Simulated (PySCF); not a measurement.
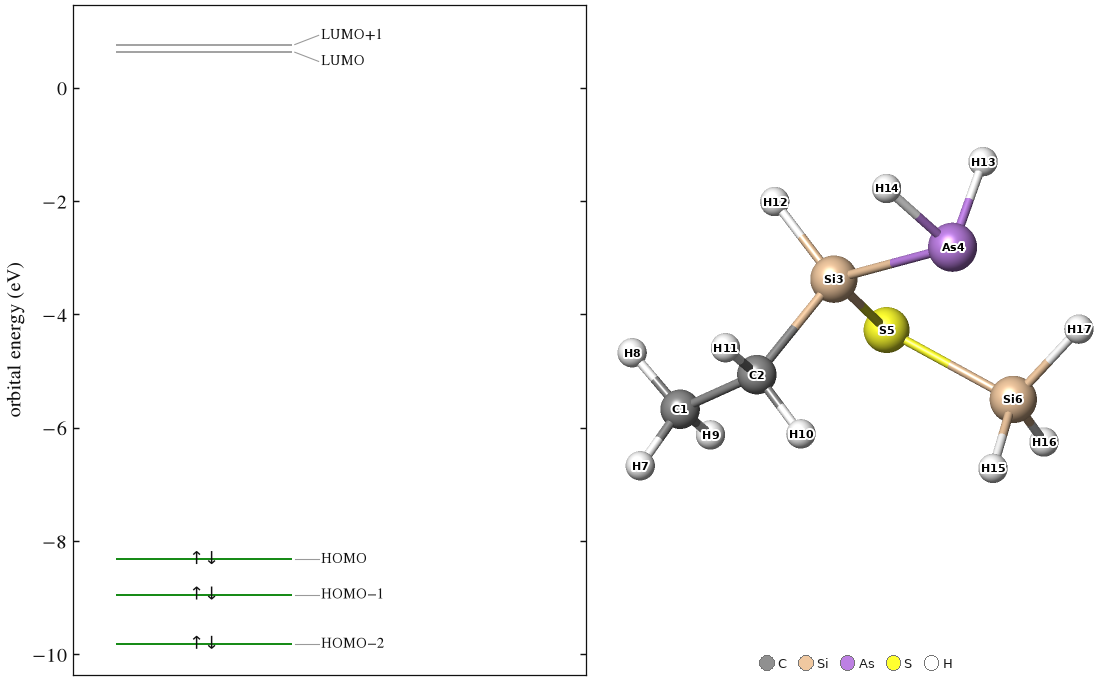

C₂H₁₁AsSSi₂, SMILES CC[Si@@H]([AsH2])S[SiH3]. Kohn-Sham orbital energies near the frontier, CAM-B3LYP/def2-SVPD in PySCF 2.14.0, at a GFN2-xTB geometry (no frequency check), isolated molecule; empty levels in grey, levels within 0.03 eV side by side.

Where do the frontier orbitals lie?

HOMO at −8.32 eV, LUMO at 0.63 eV, 8.95 eV apart.

How far below the HOMO does the next level lie?

0.63 eV.

List the levels with the atoms that carry most of them (a dash for levels above zero or within 0.03 eV of another, where shares mean little).

```tsv
orbital	energy (eV)	Löwdin shares
LUMO+1	0.76	–
LUMO	0.63	–
HOMO	−8.32	S5 56 %, As4 11 %, Si3 9 %
HOMO−1	−8.95	As4 44 %, S5 19 %, Si3 14 %
HOMO−2	−9.82	S5 45 %, Si3 12 %, As4 10 %
```

Note: the tight-binding geometry is rougher than a DFT one and adds to the error; one conformer of a flexible molecule; empty levels above zero depend strongly on the basis.

Cost: the TDDFT CAM-B3LYP/def2-SVPD run behind this (17 atoms in its input) took 2.8 min of wall time on one thread of Intel Xeon at 2.5 GHz, with a peak memory of 1.1 GiB. The host was shared, so the time is rough.
